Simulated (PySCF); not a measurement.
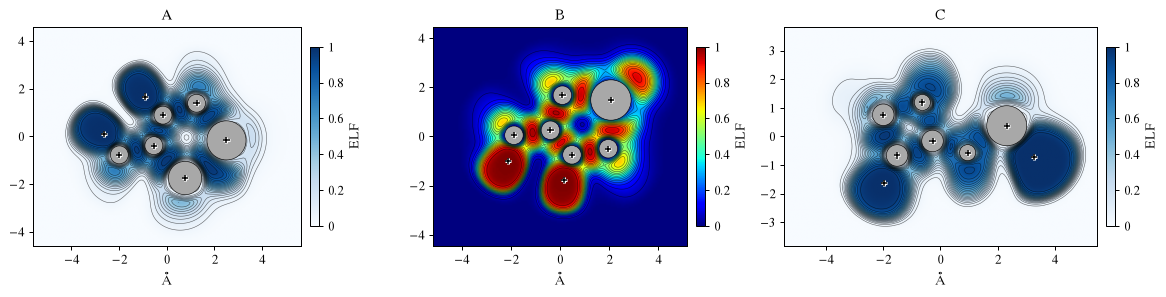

The electron localisation function of 3 systems, each on a plane through atoms (crosses mark nuclei in the plane; grey discs cover the cores).

The calculation used PySCF 2.14.0, CAM-B3LYP/def2-SVPD, SCF density, gas phase.

System 1: C4H9FGeSi, the plane of atoms C4, C3 and H11. Geometry: GFN2-xTB.

```xyz
16

C     2.2949   -0.6545    0.1449
C     0.8510   -0.2565    0.0648
C    -0.1105   -1.1535   -0.1672
C    -1.5747   -0.8707   -0.2767
Ge   -1.9060    1.0670    0.1253
F    -2.6456    1.6909   -1.3825
Si    0.3896    1.5587    0.3014
H     2.7161   -0.3516    1.1027
H     2.8678   -0.1549   -0.6353
H     2.4180   -1.7306    0.0335
H     0.1631   -2.1982   -0.2973
H    -1.9112   -1.1107   -1.2894
H    -2.1206   -1.5475    0.3858
H    -3.1398    1.2426    1.0165
H     0.7952    2.0518    1.6202
H     0.9051    2.4267   -0.7582
```

System 2: C5H9ClGe, the plane of atoms C2, C3 and H11. Geometry: GFN2-xTB.

```xyz
16

C     2.0784    0.0986   -0.9037
C     0.6781    0.0032   -0.3848
C    -0.1300   -1.0183   -0.6400
C    -1.5257   -1.0777   -0.0936
Ge   -1.5849    0.5130    1.1094
Cl   -1.5369   -0.0322    3.1539
C     0.1957    1.1464    0.4696
H     2.7859    0.1454   -0.0759
H     2.2021    1.0055   -1.4955
H     2.3238   -0.7601   -1.5237
H     0.1984   -1.8481   -1.2511
H    -2.2557   -1.0175   -0.9018
H    -1.6974   -2.0227    0.4236
H    -2.7651    1.4700    0.9518
H     0.9023    1.3461    1.2763
H     0.1236    2.0572   -0.1260
```

System 3: C3H5FO2Si (SMILES F[C@H]1C=C(O[SiH3])O1), the plane of atoms O5, C4 and O7. Geometry: GFN2-xTB.

```xyz
12

F     2.7181   -1.2063   -0.0093
C     2.0240   -0.0908    0.3112
C     1.2544    0.5800   -0.7932
C     0.1493    0.2368   -0.1200
O    -1.1338    0.3873   -0.1998
Si   -2.2744   -0.1874    0.8607
O     0.7769   -0.4132    0.9401
H     2.6598    0.5191    0.9608
H     1.5115    1.0775   -1.6981
H    -2.1915   -1.6422    0.9265
H    -2.0557    0.4151    2.1725
H    -3.4374    0.3234    0.1521
```

### Match each panel to its system.

Panel A is system 1, C4H9FGeSi: the plane holds C, Ge, Si and H. C–C (1.34 Å): the ELF peaks at about 0.90 between the atoms: a short, multiple covalent bond. Panel B is system 2, C5H9ClGe: the plane holds C, Ge and H. C–C (1.33 Å): the ELF peaks at about 0.95 between the atoms; a multiple bond. Panel C is system 3, C3H5FO2Si: the plane holds C, O, Si and H. C–O (1.29 Å): the ELF peaks at about 0.90 between the atoms: a short, strongly polar bond.

Time and hardware: 3 timed runs behind this (TDDFT CAM-B3LYP/def2-SVPD; inputs of 12 to 16 atoms) took 43 to 91 s of wall time each, on one thread of Arm Neoverse V1. The hosts were shared with other jobs, which can slow a run.
